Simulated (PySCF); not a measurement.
## Electronic structure of C5H3MoO5P (SMILES [O+]#[C-]->[Mo](<-[PH3])(<-[C-]#[O+])(<-[C-]#[O+])(<-[C-]#[O+])<-[C-]#[O+]) in real space

Input

```
{"job": {"kind": "uv", "xc": "CAM-B3LYP", "basis": "def2-SVPD", "ip": true, "nstates": 10}, "charge": 0, "multiplicity": 1}
Mo     0.003435    -0.001386    -0.460098
P     -0.010656    -0.003292     2.034392
H      1.146690    -0.408600     2.752089
H     -0.945987    -0.815599     2.730228
H     -0.252805     1.200816     2.748882
C      0.010011    -0.009110    -2.463786
O      0.013452    -0.014563    -3.610347
C      2.046700    -0.007585    -0.454269
O      3.190917    -0.012811    -0.455406
C     -2.039691     0.001270    -0.462629
O     -3.184126     0.001309    -0.471296
C      0.007132     2.041598    -0.465650
O      0.008648     3.185905    -0.469721
C     -0.007748    -2.044852    -0.451497
O     -0.018743    -3.189210    -0.456912
```

Run with:

```sh
OMP_NUM_THREADS=1 python probes_run.py task.json out
```

Geometry: PBE0-D3(BJ)/def2-SVP; core potentials replace the inner electrons of Mo.

Theory: CAM-B3LYP/def2-SVPD, SCF density, gas phase, scalar-relativistic core potentials on the heavy atoms in PySCF 2.14.0.

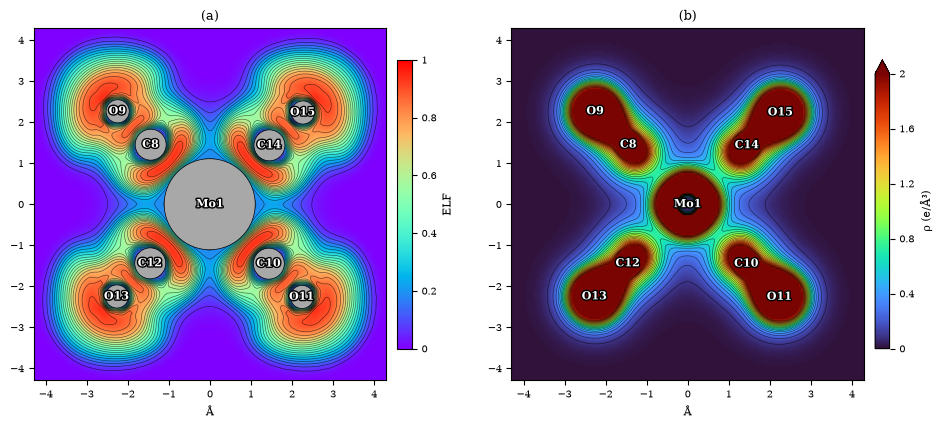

Figure 1. (a) ELF; (b) electron density on the plane of atoms C10, Mo1 and C14. Grey discs cover the atomic cores in the ELF map.

> What does the map show?

Atoms in the plane: Mo, C and O. C–O (1.14 Å): ρ is about 3.9 e/Å³ halfway; the ELF peaks at about 0.90 between the atoms; a multiple bond. The ELF also peaks beside O13, O11, O9 and O15, away from the bonds: lone-pair regions.

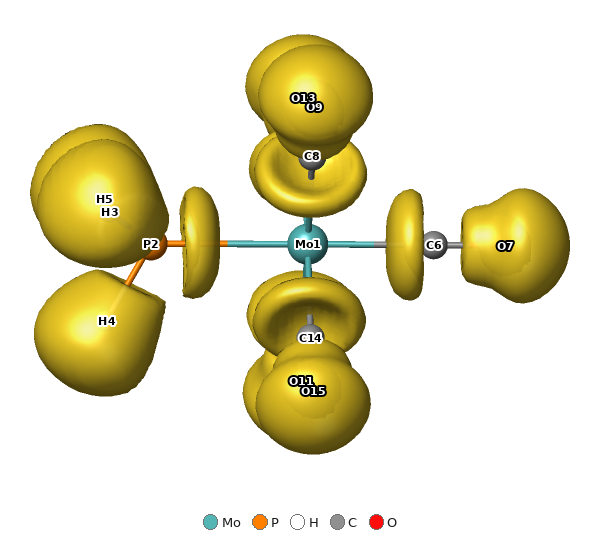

Figure 2. Isosurface of the electron localisation function at 0.75 (yellow), seen across its widest extent. Core shells and regions of very low density are left out.

> Describe the localisation domains.

The surface consists of three regions around hydrogen nuclei, five lobes of the valence shell of C pointing towards Mo (polar bonds), one lobe of the valence shell of P pointing towards Mo (polar bonds) and five regions on O in which the atom's valence shell and bonds are merged. Along the contacts the grid gives the following. C–Mo (2.00 Å): the ELF peaks at about 0.90 in the valence shell of C, 0.6 Å from its nucleus, and is about 0.20 at the midpoint.

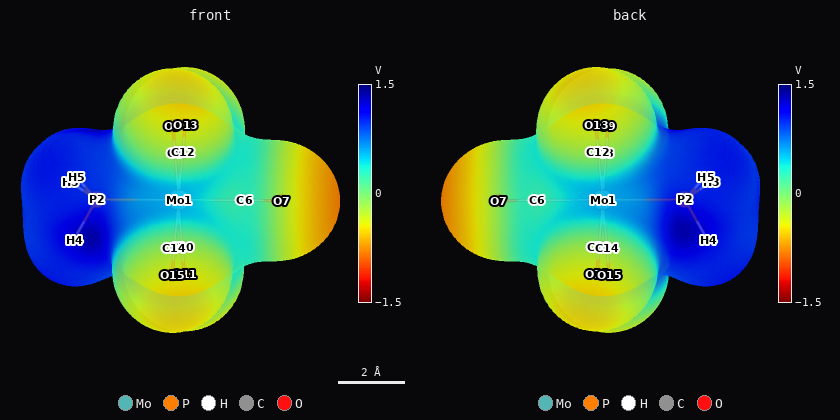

Figure 3. The molecular electrostatic potential painted on the density surface at 0.001 e/bohr³, seen from the front and from behind; red is negative and blue positive.

> Describe the electrostatic potential map.

The most negative region (about −0.8 V) lies over O7, the most positive (about +1.3 V) over P2.

> How polar is the molecule by this calculation?

Its dipole moment is 4.12 D.

The TDDFT CAM-B3LYP/def2-SVPD run behind this (15 atoms in its input) needed 20 min on one thread of AMD EPYC, with a peak memory of 1.9 GiB. The host was shared, so the time is rough.
